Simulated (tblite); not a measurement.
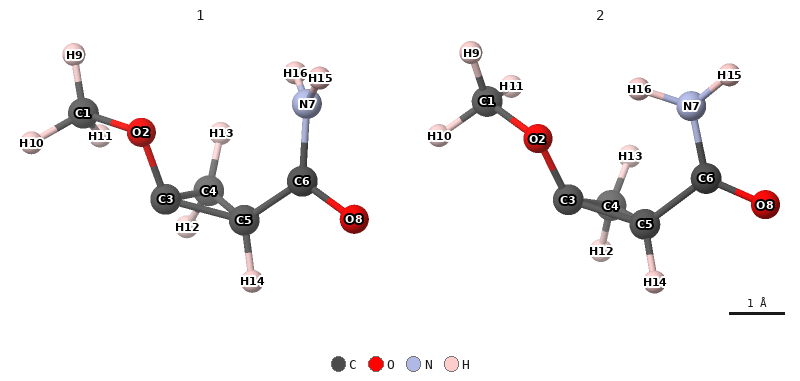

Two geometries of C₅H₈NO₂ (multiplicity 2), drawn at one scale. One is the start of a relaxation, the other its converged end. Style: ball-and-stick. Shown at a tilt.

The calculation used GFN2-xTB geometry optimisation, gas phase in tblite 0.8.0. 

**Which of the two is the end point?**

Structure 2 is the relaxed one. H16 moves most after the best rigid fit: 1.34 Å. Largest moves by element: H 1.34 Å, O 0.46 Å, N 0.30 Å, C 0.27 Å. Near-neighbour distances that change, for instance: C3–C4 1.544 → 1.470 Å, C6–O8 1.285 → 1.212 Å, C6–N7 1.427 → 1.356 Å, C5–C6 1.450 → 1.502 Å. Bond angles that change, for instance: O2–C3–C4 110.9° → 128.0°, C5–C6–N7 125.6° → 115.4°, C1–O2–C3 105.7° → 115.3°. Among other motions, torsion angles change about C6–N7 by about 50°, C5–C6 by about 20°. The energy falls by 160.6 kJ/mol in 117 geometry steps. The run took 0.68 s on 1 thread of Arm Neoverse V1 (shared host).
